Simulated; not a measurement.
# Atomic motion in the optical modes of W₂N

A single layer of W₂N with a hexagonal cell, 2.9 Å from its lowest to its highest nuclei; a = 2.757 Å in the plane. Drawn is one of the zone-centre modes. The arrows give direction and relative size of each atom's displacement. Modes computed with PBEsol by linear response.

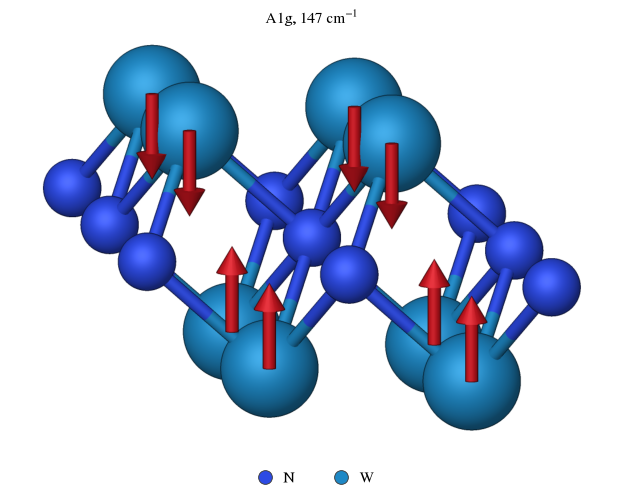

The A1g mode at 147 cm⁻¹: only W atoms move.

Away from the zone centre this structure has imaginary frequencies with PBEsol, so it isn't stable at this level.

Run time: 42 s on 8 threads of Arm Neoverse V2, shared host (DFPT phonons, PBEsol, W2N, 3 atoms, k-mesh 18×18×1, cutoff 420 eV).
